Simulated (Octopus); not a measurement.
# PBE (scalar, in the pseudopotentials, sg15 potentials, pseudopotentials sg15, grid spacing 0.17 angstrom) run of C2H4Cl2 (1,2-dichloroethane)

What is the vertical ionisation energy of C2H4Cl2 (1,2-dichloroethane) at PBE (scalar, in the pseudopotentials, sg15 potentials, pseudopotentials sg15, grid spacing 0.17 angstrom)? 

The results are computed with Octopus 16.4.

1 further run of the same task is left out (it didn't finish). Runs told in other sessions of the task aren't counted.

### 1 Starting point

C2H4Cl2: 8 atoms, total charge 0, spin state singlet. As SMILES, `ClCCCl`. The coordinates come from a PBE0-D4/def2-TZVP relaxation. This is one conformer, not always the lowest.

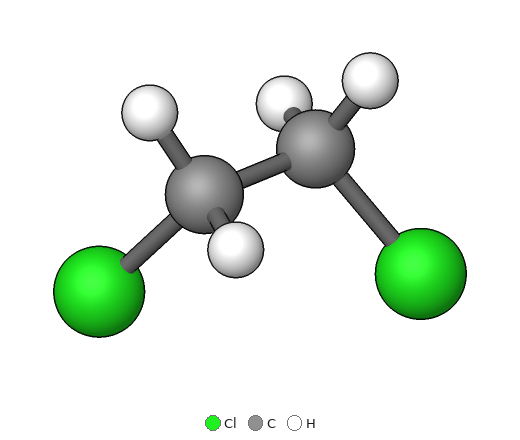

The structure, seen from a chosen angle (chlorine green, carbon grey, hydrogen white).

### 2 Energy and gradient at PBE (scalar, in the pseudopotentials, sg15 potentials, pseudopotentials sg15, grid spacing 0.17 angstrom)

File geometry.xyz:

```xyz
8

Cl    -2.043530     0.146711    -0.469248
C     -0.462920     0.562091     0.226002
C      0.627600    -0.371559    -0.222238
Cl     0.432340    -2.010929     0.432392
H     -0.226170     1.575681    -0.101918
H     -0.570340     0.551101     1.309742
H      1.589520     0.001781     0.133102
H      0.653500    -0.454879    -1.307838
```

Run with:

```sh
$ OMP_NUM_THREADS=1 octopus > gs.log
```

The log of the run:

```text
Version                : 16.4
************************** Calculation Mode **************************
Input: [CalculationMode = gs]
Input: [SpinComponents = unpolarized]
******************************* Space ********************************
Octopus will run in 3 dimension(s).
Octopus will treat the system as periodic in 0 dimension(s).
Input: [AllElectronType = no]
Input: [PseudopotentialSet = sg15]
Reading Coordinates from geometry.xyz
****************************** Species *******************************
  Species 'Cl'
    type             : pseudopotential
    file format      : UPF2
    valence charge   : 7.0
    atomic number    :  17
    form on file     : kleinman-bylander
    lmax             : 1
    llocal           : -1
    projectors per l : 2
    total projectors : 4
    application form : kleinman-bylander
    orbitals         :  0
    bound orbitals   :  0
  Species 'C'
    type             : pseudopotential
    file format      : UPF2
    valence charge   : 4.0
    atomic number    :   6
    form on file     : kleinman-bylander
    lmax             : 1
    llocal           : -1
    projectors per l : 2
    total projectors : 4
    application form : kleinman-bylander
    orbitals         :  0
    bound orbitals   :  0
  Species 'H'
    type             : pseudopotential
    file format      : UPF2
[... 84 lines left out ...]
** Warning:
[... 13 lines left out ...]
** Warning:
[... 11 lines left out ...]
Converged eigenvectors: 0
#  State  Eigenvalue [eV]  Occupation    Error
[... 9 lines left out ...]
Converged eigenvectors: 0
#  State  Eigenvalue [eV]  Occupation    Error
[... 67 lines left out ...]
Converged eigenvectors: 0
#  State  Eigenvalue [eV]  Occupation    Error
[... 9 lines left out ...]
Converged eigenvectors: 0
#  State  Eigenvalue [eV]  Occupation    Error
[... 6 lines left out ...]
Info: SCF converged in   23 iterations
** Warning:
**   Some of the states are not fully converged!
[... 1 line left out ...]
Octopus emitted 3 warnings.
```

It took 58 s on 1 thread of Arm Neoverse V1, shared host; peak memory 0.21 GiB.

### 3 The doublet cation

geometry.xyz is that of step 2.

Run with:

```sh
$ OMP_NUM_THREADS=1 octopus > gs.log
```

The log of the run:

```text
Version                : 16.4
************************** Calculation Mode **************************
Input: [CalculationMode = gs]
Input: [SpinComponents = polarized]
******************************* Space ********************************
Octopus will run in 3 dimension(s).
Octopus will treat the system as periodic in 0 dimension(s).
Input: [AllElectronType = no]
Input: [PseudopotentialSet = sg15]
Reading Coordinates from geometry.xyz
****************************** Species *******************************
  Species 'Cl'
    type             : pseudopotential
    file format      : UPF2
    valence charge   : 7.0
    atomic number    :  17
    form on file     : kleinman-bylander
    lmax             : 1
    llocal           : -1
    projectors per l : 2
    total projectors : 4
    application form : kleinman-bylander
    orbitals         :  0
    bound orbitals   :  0
  Species 'C'
    type             : pseudopotential
    file format      : UPF2
    valence charge   : 4.0
    atomic number    :   6
    form on file     : kleinman-bylander
    lmax             : 1
    llocal           : -1
    projectors per l : 2
    total projectors : 4
    application form : kleinman-bylander
    orbitals         :  0
    bound orbitals   :  0
  Species 'H'
    type             : pseudopotential
    file format      : UPF2
[... 84 lines left out ...]
** Warning:
[... 13 lines left out ...]
** Warning:
[... 24 lines left out ...]
Converged eigenvectors: 0
#  State  Spin  Eigenvalue [eV]  Occupation    Error
[... 5 lines left out ...]
  [output of 8 eigenvalues skipped: maximum error = 4.1E+00]
[... 21 lines left out ...]
Converged eigenvectors: 0
#  State  Spin  Eigenvalue [eV]  Occupation    Error
[... 5 lines left out ...]
  [output of 8 eigenvalues skipped: maximum error = 7.8E-01]
[... 83 lines left out ...]
Converged eigenvectors: 11
#  State  Spin  Eigenvalue [eV]  Occupation    Error
[... 5 lines left out ...]
  [output of 8 eigenvalues skipped: maximum error = 1.7E-07]
[... 12 lines left out ...]
   3         C      -0.006563
   4        Cl      -0.066199
   5         H      -0.019824
   6         H      -0.008845
   7         H      -0.019979
   8         H      -0.008740
*********************** SCF CYCLE ITER #   92 ************************
 etot  = -1.18696621E+03 abs_ev   =  1.91E-06 rel_ev   =  4.04E-09
 ediff =        2.88E-07 abs_dens =  2.48E-05 rel_dens =  9.94E-07
Converged eigenvectors: 0
#  State  Spin  Eigenvalue [eV]  Occupation    Error
      1    dn      -28.872071    1.000000   ( 2.2E-07)
      1    up      -28.615012    1.000000   ( 1.0E-07)
      2    dn      -27.957025    1.000000   ( 2.4E-07)
[... 4 lines of this table left out ...]
      4    up      -21.312197    1.000000   ( 8.3E-08)
  [output of 8 eigenvalues skipped: maximum error = 2.9E-07]
      8    up      -15.976996    1.000000   ( 8.5E-08)
      9    up      -15.946056    1.000000   ( 9.3E-08)
     10    dn      -14.220868    1.000000   ( 9.4E-07)
[... 6 lines of this table left out ...]
     13    up      -13.274101    0.000000   ( 1.0E-07)
                                                                    ^
Total Magnetic Moment:
 mz =  -1.000000
Local Magnetic Moments (sphere radius [A] =   0.545):
 Ion                    mz
   1        Cl      -0.060629
   2         C      -0.007139
   3         C      -0.006563
   4        Cl      -0.066199
   5         H      -0.019825
   6         H      -0.008845
   7         H      -0.019978
   8         H      -0.008740
Info: SCF converged in   92 iterations
** Warning:
**   Some of the states are not fully converged!
Info: Number of matrix-vector products:      40145
Octopus emitted 3 warnings.
```

It took 8.9 min on 1 thread of Arm Neoverse V1, shared host; peak memory 0.28 GiB.

### 4 What came out

Level: PBE (scalar, in the pseudopotentials, sg15 potentials, pseudopotentials sg15, grid spacing 0.17 angstrom).

| quantity | value |
| --- | --- |
| singlet C2H4Cl2: total energy | -43.99453 Eh |
| singlet C2H4Cl2: dipole moment | 2.57 D |
| singlet C2H4Cl2: HOMO energy | -7.11 eV |
| singlet C2H4Cl2: largest force on an atom | 0.526 eV/Å |
| doublet cation: total energy | -43.62020 Eh |
| doublet cation: HOMO energy (highest over α and β) | -13.40 eV |
| doublet cation: largest force on an atom | 0.632 eV/Å |
| vertical ionisation energy (to the doublet cation) | 10.186 eV |

In words: Removing an electron at fixed nuclei costs 10.19 eV (983 kJ/mol). The largest force (singlet C2H4Cl2) is 0.53 eV/Å: the shape isn't a stationary point for this species at this level. −ε(HOMO) before ionisation, 7.11 eV, is 3.08 eV below this ionisation energy.
